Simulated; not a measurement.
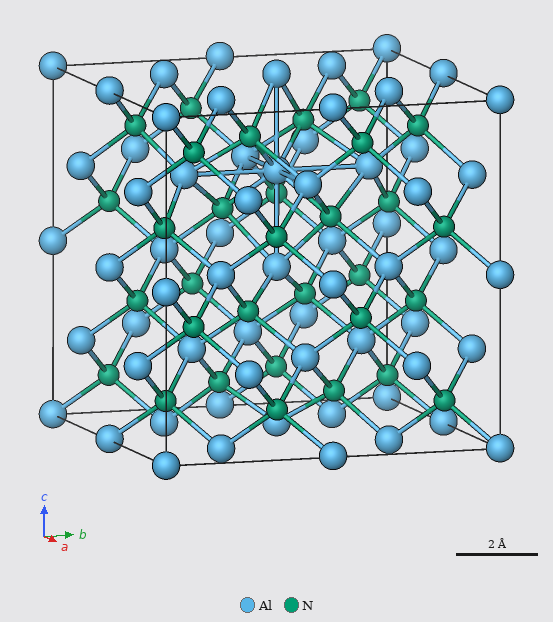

The structure (ball-and-stick view of the cell of the calculation, seen slightly off an axis). Near neighbours in the crystal (not all of them lie inside the picture): Al has 4 N at 1.88 to 1.98 Å; Al has 1 Al at 2.42 to 2.43 Å and 4 N at 1.83 to 2.03 Å; Al has 6 Al at 2.42 to 2.43 Å and 4 N at 1.83 Å; N has 4 Al at 1.83 to 1.91 Å; N has 5 Al at 1.83 to 2.03 Å.

Single-point calculation of Al$_{33}$N$_{32}$ (part 1 of 2)

Al$_{33}$N$_{32}$ (defect cell, 65 atoms in the cell), computed with DFT, HSE06, PAW, plane waves (unnamed code).

### The input
```yaml
crystal:
  lattice:
    - [8.755444, 0.000000, 0.000000]
    - [0.000000, 8.755444, 0.000000]
    - [0.000000, 0.000000, 8.755444]
  atoms:
    - { symbol: Al, position: [0.000375, 0.999600, 0.001229] }
    - { symbol: Al, position: [0.000361, 0.999580, 0.498973] }
    - { symbol: Al, position: [0.000418, 0.499668, 0.004042] }
    - { symbol: Al, position: [0.000339, 0.499784, 0.496110] }
    - { symbol: Al, position: [0.500448, 0.999626, 0.004046] }
    - { symbol: Al, position: [0.500561, 0.999554, 0.496107] }
    - { symbol: Al, position: [0.500423, 0.499630, 0.027050], spin: 0.091 }
    - { symbol: Al, position: [0.500607, 0.499820, 0.473422], spin: 0.091 }
    - { symbol: Al, position: [0.248898, 0.248111, 0.001631] }
    - { symbol: Al, position: [0.249272, 0.248507, 0.498985] }
    - { symbol: Al, position: [0.249316, 0.750608, 0.001076] }
    - { symbol: Al, position: [0.248902, 0.751148, 0.498582] }
    - { symbol: Al, position: [0.751392, 0.248526, 0.001099] }
    - { symbol: Al, position: [0.751927, 0.248126, 0.498599] }
    - { symbol: Al, position: [0.751939, 0.751153, 0.001630] }
    - { symbol: Al, position: [0.751378, 0.750607, 0.499018] }
    - { symbol: Al, position: [0.249281, 0.999592, 0.250061] }
    - { symbol: Al, position: [0.246421, 0.999555, 0.750263] }
    - { symbol: Al, position: [0.246417, 0.499773, 0.250037] }
    - { symbol: Al, position: [0.223703, 0.499862, 0.750319], spin: 0.091 }
    - { symbol: Al, position: [0.751530, 0.999592, 0.250075] }
    - { symbol: Al, position: [0.754348, 0.999622, 0.750151] }
    - { symbol: Al, position: [0.754351, 0.499671, 0.250112] }
    - { symbol: Al, position: [0.777333, 0.499601, 0.750101], spin: 0.091 }
    - { symbol: Al, position: [0.000366, 0.248491, 0.250059] }
    - { symbol: Al, position: [0.000342, 0.245634, 0.750268] }
    - { symbol: Al, position: [0.000372, 0.750743, 0.250086] }
    - { symbol: Al, position: [0.000403, 0.753563, 0.750154] }
    - { symbol: Al, position: [0.500555, 0.245637, 0.250031] }
    - { symbol: Al, position: [0.500629, 0.222948, 0.750302], spin: 0.091 }
    - { symbol: Al, position: [0.500451, 0.753571, 0.250110] }
    - { symbol: Al, position: [0.500411, 0.776572, 0.750092], spin: 0.091 }
    - { symbol: Al, position: [0.500730, 0.499938, 0.750415], spin: 0.091 }
    - { symbol: N, position: [0.125017, 0.124250, 0.125842] }
    - { symbol: N, position: [0.126049, 0.125270, 0.624944] }
    - { symbol: N, position: [0.125853, 0.625227, 0.124952] }
    - { symbol: N, position: [0.121017, 0.628190, 0.621861] }
    - { symbol: N, position: [0.625991, 0.125079, 0.124939] }
    - { symbol: N, position: [0.628951, 0.120235, 0.621865] }
    - { symbol: N, position: [0.628986, 0.628217, 0.129959] }
    - { symbol: N, position: [0.621516, 0.620792, 0.629491], spin: 0.091 }
    - { symbol: N, position: [0.372093, 0.371324, 0.130057] }
    - { symbol: N, position: [0.379782, 0.379065, 0.629513], spin: 0.091 }
    - { symbol: N, position: [0.375175, 0.874378, 0.124853] }
    - { symbol: N, position: [0.372095, 0.879578, 0.621792] }
    - { symbol: N, position: [0.875159, 0.374411, 0.124853] }
    - { symbol: N, position: [0.880369, 0.371322, 0.621792] }
    - { symbol: N, position: [0.876150, 0.875373, 0.125848] }
    - { symbol: N, position: [0.875157, 0.874382, 0.624879] }
    - { symbol: N, position: [0.375246, 0.125292, 0.375760] }
    - { symbol: N, position: [0.372183, 0.120244, 0.878645] }
    - { symbol: N, position: [0.372180, 0.628170, 0.370712] }
    - { symbol: N, position: [0.379798, 0.620774, 0.871230], spin: 0.091 }
    - { symbol: N, position: [0.876141, 0.124248, 0.374714] }
    - { symbol: N, position: [0.875232, 0.125084, 0.875691] }
    - { symbol: N, position: [0.875236, 0.625223, 0.375556] }
    - { symbol: N, position: [0.880241, 0.628193, 0.878672] }
    - { symbol: N, position: [0.126047, 0.374470, 0.375747] }
    - { symbol: N, position: [0.121015, 0.371394, 0.878658] }
    - { symbol: N, position: [0.125021, 0.875373, 0.374717] }
    - { symbol: N, position: [0.125847, 0.874475, 0.875697] }
    - { symbol: N, position: [0.628949, 0.371399, 0.370705] }
    - { symbol: N, position: [0.621536, 0.379026, 0.871263], spin: 0.091 }
    - { symbol: N, position: [0.626001, 0.874471, 0.375545] }
    - { symbol: N, position: [0.628980, 0.879479, 0.878680] }
  symmetry: { detect: false }
kpoints:
  mp_grid: { grid: [1, 1, 1], shift: [0.25, 0.25, 0.25] }
hamiltonian:
  xc: hse06
magnetization:
  spin_polarized: true
scf:
  occupations: { method: fermi_dirac, width: 0.01 }
output:
  forces: true
  eigenvalues: true
  populations: true
  eigenstates: { kpoints: [[0.25, 0.25, 0.25]], e_range: [-6.0, 6.0], localisation: true }
  write_density: true
  write_potential: true
  elf: true
  volumetric_format: npy
```

Launch command:
```bash
dft run in.yaml --threads 8 --pin off --max-ram 13300MiB --runs-dir r --events-out ev --progress --plain
```

### Log
```
Pseudopotentials: kind: paw
Functional definition: HSE06
  parameter a = 0.25
  parameter omega = 0.11/bohr
  exchange = pbe_x - a*pbe_x_sr(omega) + a*exact_x_sr(omega)
  correlation = pbe_c
Crystal: 65 atoms, lattice volume = 671.173 Å³
Basis set: ecut = 420 eV, 13205 PW (Γ), exchange–correlation on 120×120×120 points (8 copies of the dense FFT grid, shifted against one another)
Bands: 196, of which v1, the nominal top of the filled ones, is band 130 counted from 1 (129 counted from 0)
Symmetry: 1 space group operations
k-points: 1
Non-local potential: Al, projectors of the file, l = 0: 2, l = 1: 2, l = 2: 1
Non-local potential: N, projectors of the file, l = 0: 2, l = 1: 2, l = 2: 1
PAW form: soft (Blöchl's): semilocal exchange-correlation on the pseudo side does not see the compensation charge
PAW frozen core: Al, regenerated for the run's functional, and the local potential with it (the file was generated under x = pbe(κ = 0.804, μ = 0.2195149727645171), c = pbe(β = 0.06672455060314922))
PAW frozen core: N, regenerated for the run's functional, and the local potential with it (the file was generated under x = pbe(κ = 0.804, μ = 0.2195149727645171), c = pbe(β = 0.06672455060314922))
PAW one-centre angular grid: Al, 110 points (default); XC on 64 Gauss nodes
PAW one-centre angular grid: N, 110 points (default); XC on 64 Gauss nodes
Initial density: superposition of atomic densities (chi_scale 0.1, normalization cell, long waves kept (reshape's long-wave potential 0.10 eV rms))
Starting moments: Σ|m| = 1.001 μB on 11 of 65 sites
Initial wavefunctions: pseudopotential atomic-orbital guess
Functional: x = pbe(κ = 0.804, μ = 0.2195149727645171), c = pbe(β = 0.06672455060314922), warm-up for x = pbe(κ = 0.804, μ = 0.2195149727645171) + 0.25 (exact − pbe) at short range (hse, ω = 0.20786987370883472 Å⁻¹), c = pbe(β = 0.06672455060314922); HSE06 as pw.x's `hse` composes it (authors' and Libxc's form: `xc: wpbeh`)
iter 1 solved again at ethr=6.02e-2 eV; its pass at ethr=1.00e-1 eV (dr2=1.56e2 eV) is discarded
SCF iter   1: F=—  HF=-30147.488872 eV  |F-HF|=—  |Δ(HF+E_count)|=         —  Δρ=6.95e-2 (↑6.86e-2 ↓6.95e-2)  dr2=1.56e2  dr2_m=1.91e-2  M=0.944 μB ∫|m|=0.946 μB  β_m=0.30  ethr=6.02e-2  ⟨swp⟩=2.0  Hψ=2280  notcnv=0
preconditioner: auto → none  [insulator: Δε(μ)=0.082 eV  Ē_g=14.361 eV  σ=0.010 eV  W_gap=0.52  n_scr=146 (ndim 8)  ℏωp=23.1 eV  f_vac=0.000  D(μ)=64.84/eV (n_scr^D=798)]
iter 2 solved again at ethr=4.93e-3 eV; its pass at ethr=6.02e-2 eV (dr2=1.28e1 eV) is discarded
SCF iter   2: F=—  HF=-30105.280460 eV  |F-HF|=—  |Δ(HF+E_count)|=    4.22e1  Δρ=2.21e-2 (↑2.10e-2 ↓2.21e-2)  dr2=1.05e1  dr2_m=3.01e-2  M=2.593 μB ∫|m|=2.593 μB  β_m=0.30  ethr=4.93e-3  ⟨swp⟩=7.0  Hψ=1957  notcnv=0
eigensolver tolerance schedule: the retry pair's looser diagonalisation over-reported the residual by 0.22 of it (diagonalisation noise at 0.25 of the residual, at the tolerance the schedule requests for it); recorded, not acted on — ethr = c·dr2/N_el stays at c = 1.0e-1
SCF iter   3: F=—  HF=-30103.438727 eV  |F-HF|=—  |Δ(HF+E_count)|=    1.84e0  Δρ=1.51e-2 (↑1.43e-2 ↓1.51e-2)  dr2=2.69e0  dr2_m=2.46e-2  M=2.975 μB ∫|m|=2.976 μB  β_m=0.30  ethr=4.04e-3  ⟨swp⟩=3.0  Hψ=790  notcnv=0
SCF iter   4: F=—  HF=-30103.170427 eV  |F-HF|=—  |Δ(HF+E_count)|=   2.68e-1  Δρ=2.51e-3 (↑2.51e-3 ↓2.37e-3)  dr2=9.93e-2  dr2_m=1.62e-2  M=2.999 μB ∫|m|=3.000 μB  β_m=0.30  ethr=1.04e-3  ⟨swp⟩=6.5  Hψ=843  notcnv=0  defer=5
SCF iter   5: F=—  HF=-30103.226096 eV  |F-HF|=—  |Δ(HF+E_count)|=   5.57e-2  Δρ=2.02e-3 (↑2.02e-3 ↓1.62e-3)  dr2=3.85e-2  dr2_m=9.96e-3  M=3.000 μB ∫|m|=3.004 μB  β_m=0.30  ethr=3.83e-5  ⟨swp⟩=7.5  Hψ=1452  notcnv=0  defer=6
SCF iter   6: F=—  HF=-30103.244600 eV  |F-HF|=—  |Δ(HF+E_count)|=   1.85e-2  Δρ=1.10e-3 (↑1.07e-3 ↓1.10e-3)  dr2=2.12e-3  dr2_m=6.08e-3  M=3.000 μB ∫|m|=3.011 μB  β_m=0.30  ethr=1.49e-5  ⟨swp⟩=6.0  Hψ=1143  notcnv=0  defer=2
SCF iter   7: F=—  HF=-30103.260468 eV  |F-HF|=—  |Δ(HF+E_count)|=   1.59e-2  Δρ=8.39e-4 (↑8.39e-4 ↓7.92e-4)  dr2=3.90e-4  dr2_m=3.77e-3  M=3.000 μB ∫|m|=3.020 μB  β_m=0.30  ethr=8.17e-7  ⟨swp⟩=6.0  Hψ=1194  notcnv=0  defer=4
Mixer restart at iter 7: flushing history
spin-set hold released at iteration 7 (site moments contracting): the magnetisation degrees of freedom join the quasi-Newton model from the next iteration; the mixer history was flushed
SCF iter   8: F=—  HF=-30103.269814 eV  |F-HF|=—  |Δ(HF+E_count)|=   9.35e-3  Δρ=6.59e-4 (↑6.59e-4 ↓6.24e-4)  dr2=1.85e-4  dr2_m=2.38e-3  M=3.000 μB ∫|m|=3.033 μB  β_m=0.62  ethr=1.50e-7  ⟨swp⟩=5.5  Hψ=1087  notcnv=0  defer=3
SCF iter   9: F=—  HF=-30103.283836 eV  |F-HF|=—  |Δ(HF+E_count)|=   1.40e-2  Δρ=1.58e-4 (↑9.18e-5 ↓1.58e-4)  dr2=2.41e-4  dr2_m=8.67e-5  M=3.000 μB ∫|m|=3.120 μB  β_m=0.66  ethr=7.13e-8  ⟨swp⟩=7.0  Hψ=1554  notcnv=0  defer=4
SCF iter  10: F=—  HF=-30103.283944 eV  |F-HF|=—  |Δ(HF+E_count)|=   1.09e-4  Δρ=8.96e-5 (↑8.96e-5 ↓6.20e-5)  dr2=3.29e-4  dr2_m=2.20e-5  M=3.000 μB ∫|m|=3.135 μB  β_m=0.56  ethr=7.13e-8  ⟨swp⟩=5.5  Hψ=915  notcnv=0
SCF iter  11: F=—  HF=-30103.283898 eV  |F-HF|=—  |Δ(HF+E_count)|=   4.67e-5  Δρ=5.46e-5 (↑5.46e-5 ↓2.48e-5)  dr2=3.01e-5  dr2_m=4.01e-6  M=3.000 μB ∫|m|=3.138 μB  β_m=0.47  ethr=7.13e-8  ⟨swp⟩=3.0  Hψ=759  notcnv=0
SCF iter  12: F=-30103.283892 eV  HF=-30103.283892 eV  |F-HF|=6.89e-7  |Δ(HF+E_count)|=   5.46e-6  Δρ=1.74e-5 (↑1.74e-5 ↓8.82e-6)  dr2=2.39e-6  dr2_m=6.43e-7  M=3.000 μB ∫|m|=3.140 μB  ethr=1.16e-8  ⟨swp⟩=3.0  Hψ=753  notcnv=0
SCF 1 stopped early in 12 iterations: F = -30103.283892 eV  dr2 = 2.39e-6
  greatest PAW one-centre occupation: 0.793 electrons in one spin orbital (limit 2), on the N atom at site 64 (counted from 0), in its partial waves of l = 0
Initial density: handed on by an earlier stage of this run
Starting moments: Σ|m| = 1.001 μB on 11 of 65 sites; this step starts from the density that it was given
Initial wavefunctions: those handed on with the density
Functional: x = pbe(κ = 0.804, μ = 0.2195149727645171) + 0.25 (exact − pbe) at short range (hse, ω = 0.20786987370883472 Å⁻¹), c = pbe(β = 0.06672455060314922); HSE06 as pw.x's `hse` composes it (authors' and Libxc's form: `xc: wpbeh`)
Exchange kernel: α = 0.2500, screened, ω = 0.2079 Å⁻¹, Wigner–Seitz truncation, v(0) = 833.9805 eV·Å³, q-mesh 1×1×1, nearest image of the exchange supercell L = 8.76 Å, pair-density grid 45×45×45, without the augmentation charges, whose exchange is taken in its separable form (sized by the pseudopotential files, 60×60×60 at the most)
Frozen-core exchange: fock
SCF iter   1: F=—  HF=-30117.831968 eV  |F-HF|=—  |Δ(HF+E_count)|=         —  Δρ=3.24e-3 (↑3.24e-3 ↓3.15e-3)  dr2=1.38e-1  dr2_m=1.07e-4  M=3.000 μB ∫|m|=3.196 μB  β_m=0.30  ethr=9.23e-9  ⟨swp⟩=17.5  Hψ=3381  notcnv=0
preconditioner: auto → none  [insulator: Δε(μ)=0.703 eV  Ē_g=15.237 eV  σ=0.010 eV  W_gap=1.00  n_scr=146 (ndim 8)  ℏωp=23.1 eV  f_vac=0.000  D(μ)=0.00/eV (n_scr^D=0)]
SCF iter   2: F=—  HF=-30117.887185 eV  |F-HF|=—  |Δ(HF+E_count)|=   5.52e-2  Δρ=2.43e-3 (↑2.43e-3 ↓2.36e-3)  dr2=7.37e-2  dr2_m=1.39e-4  M=3.000 μB ∫|m|=3.213 μB  β_m=0.54  ethr=9.23e-9  ⟨swp⟩=8.5  Hψ=1881  notcnv=0
SCF iter   3: F=—  HF=-30117.856180 eV  |F-HF|=—  |Δ(HF+E_count)|=   3.10e-2  Δρ=4.92e-4 (↑4.92e-4 ↓3.77e-4)  dr2=1.49e-2  dr2_m=4.21e-5  M=3.000 μB ∫|m|=3.242 μB  β_m=0.51  ethr=9.23e-9  ⟨swp⟩=8.0  Hψ=1879  notcnv=0  defer=4
SCF iter   4: F=—  HF=-30117.852838 eV  |F-HF|=—  |Δ(HF+E_count)|=   3.34e-3  Δρ=1.72e-4 (↑1.72e-4 ↓1.47e-4)  dr2=2.02e-3  dr2_m=1.64e-5  M=3.000 μB ∫|m|=3.246 μB  β_m=0.48  ethr=9.23e-9  ⟨swp⟩=7.0  Hψ=1782  notcnv=0
SCF iter   5: F=—  HF=-30117.852283 eV  |F-HF|=—  |Δ(HF+E_count)|=   5.55e-4  Δρ=4.93e-5 (↑4.15e-5 ↓4.93e-5)  dr2=5.21e-5  dr2_m=5.67e-6  M=3.000 μB ∫|m|=3.247 μB  β_m=0.50  ethr=9.23e-9  ⟨swp⟩=6.0  Hψ=1242  notcnv=0
SCF iter   6: F=-30117.852277 eV  HF=-30117.852281 eV  |F-HF|=3.34e-6  |Δ(HF+E_count)|=   2.50e-6  Δρ=3.36e-5 (↑1.96e-5 ↓3.36e-5)  dr2=8.25e-6  dr2_m=2.27e-6  M=3.000 μB ∫|m|=3.249 μB  ethr=9.23e-9  ⟨swp⟩=6.0  Hψ=915  notcnv=0
SCF 2 stopped early in 6 iterations: F = -30117.852277 eV  dr2 = 8.25e-6
  Residual-converged pass: ⟨swp⟩=3.0  Hψ=910  notcnv=0  max |occ|·‖R‖ = 6.2e-6 eV (tolerance 6.7e-6 eV)  dr2=8.42e-6  dr2_m=2.28e-6  dr2_onsite=9.79e-7  max |Δocc| = 9.4e-22
  greatest PAW one-centre occupation: 0.793 electrons in one spin orbital (limit 2), on the N atom at site 39 (counted from 0), in its partial waves of l = 0
hybrid outer 1: dexx = +9.173e-2 eV, tail = 6.87e-5 eV
SCF iter   1: F=—  HF=-30117.851996 eV  |F-HF|=—  |Δ(HF+E_count)|=         —  Δρ=2.13e-5 (↑2.13e-5 ↓1.35e-5)  dr2=7.00e-6  dr2_m=4.01e-7  M=3.000 μB ∫|m|=3.251 μB  β_m=0.30  ethr=1.33e-7  ⟨swp⟩=9.0  Hψ=1072  notcnv=0
preconditioner: auto → none  [insulator: Δε(μ)=0.727 eV  Ē_g=15.239 eV  σ=0.010 eV  W_gap=1.00  n_scr=146 (ndim 8)  ℏωp=23.1 eV  f_vac=0.000  D(μ)=0.00/eV (n_scr^D=0)]
SCF iter   2: F=—  HF=-30117.851996 eV  |F-HF|=—  |Δ(HF+E_count)|=   1.56e-7  Δρ=1.55e-5 (↑1.55e-5 ↓9.18e-6)  dr2=2.67e-6  dr2_m=3.16e-7  M=3.000 μB ∫|m|=3.251 μB  β_m=0.48  ethr=2.59e-9  ⟨swp⟩=4.0  Hψ=882  notcnv=0  defer=10
SCF iter   3: F=—  HF=-30117.851996 eV  |F-HF|=—  |Δ(HF+E_count)|=   3.60e-7  Δρ=1.00e-5 (↑5.81e-6 ↓1.00e-5)  dr2=1.42e-6  dr2_m=8.32e-8  M=3.000 μB ∫|m|=3.252 μB  β_m=0.43  ethr=1.03e-9  ⟨swp⟩=6.5  Hψ=990  notcnv=0  defer=4
SCF iter   4: F=—  HF=-30117.851996 eV  |F-HF|=—  |Δ(HF+E_count)|=   4.99e-7  Δρ=5.82e-6 (↑3.28e-6 ↓5.82e-6)  dr2=2.43e-7  dr2_m=6.05e-8  M=3.000 μB ∫|m|=3.252 μB  β_m=0.71  ethr=5.24e-10  ⟨swp⟩=3.5  Hψ=676  notcnv=0  defer=11
SCF iter   5: F=—  HF=-30117.851996 eV  |F-HF|=—  |Δ(HF+E_count)|=   7.23e-8  Δρ=3.14e-6 (↑3.14e-6 ↓2.23e-6)  dr2=2.53e-7  dr2_m=1.23e-8  M=3.000 μB ∫|m|=3.252 μB  β_m=0.57  ethr=9.28e-11  ⟨swp⟩=8.0  Hψ=1138  notcnv=0  defer=4
SCF iter   6: F=—  HF=-30117.851996 eV  |F-HF|=—  |Δ(HF+E_count)|=   5.40e-8  Δρ=1.83e-6 (↑1.83e-6 ↓1.23e-6)  dr2=5.69e-8  dr2_m=2.46e-9  M=3.000 μB ∫|m|=3.252 μB  β_m=0.56  ethr=9.28e-11  ⟨swp⟩=3.0  Hψ=671  notcnv=0  defer=10
SCF iter   7: F=—  HF=-30117.851996 eV  |F-HF|=—  |Δ(HF+E_count)|=   1.58e-8  Δρ=3.86e-7 (↑3.86e-7 ↓3.01e-7)  dr2=1.02e-9  dr2_m=3.97e-10  M=3.000 μB ∫|m|=3.253 μB  β_m=0.75  ethr=2.17e-11  ⟨swp⟩=7.0  Hψ=993  notcnv=0  defer=7
SCF iter   8: F=-30117.851996 eV  HF=-30117.851996 eV  |F-HF|=1.95e-9  |Δ(HF+E_count)|=   1.02e-9  Δρ=2.02e-7 (↑1.89e-7 ↓2.02e-7)  dr2=2.14e-9  dr2_m=2.93e-11  M=3.000 μB ∫|m|=3.253 μB  ethr=1.84e-12 (applied; sched 1.00e-12)  ⟨swp⟩=5.0  Hψ=859  notcnv=0
SCF 3 converged in 8 iterations: F = -30117.851996 eV  dr2 = 2.14e-9
  Residual-converged pass: ⟨swp⟩=3.0  Hψ=720  notcnv=0  max |occ|·‖R‖ = 2.5e-7 eV (tolerance 2.7e-7 eV)  dr2=2.20e-9  dr2_m=3.06e-11  dr2_onsite=4.40e-11  max |Δocc| = 2.9e-25
```

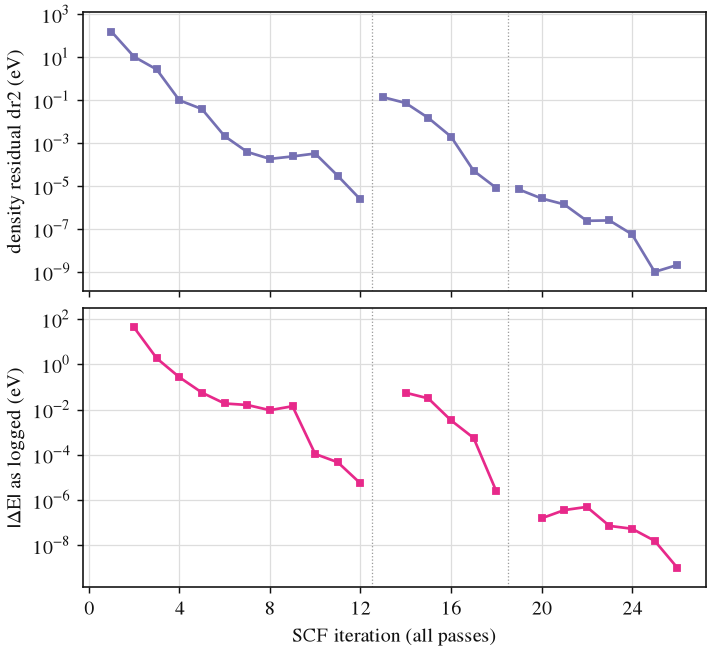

Convergence of the self-consistent field: density residual dr2 and size of the energy change against the SCF iteration. The run starts with a semilocal functional; after that each stretch between dotted lines is one SCF of the hybrid functional between two exact rebuilds of the exchange operator by the outer loop. Early passes are stopped at a loose threshold. The passes take 12, 6 and 8 iterations.

The HSE06 single point behind this (65 atoms in its input) took 3.1 min on 8 threads of Intel Xeon Platinum 8259CL. The host was shared, so the time is rough. The unnamed code was a development build.
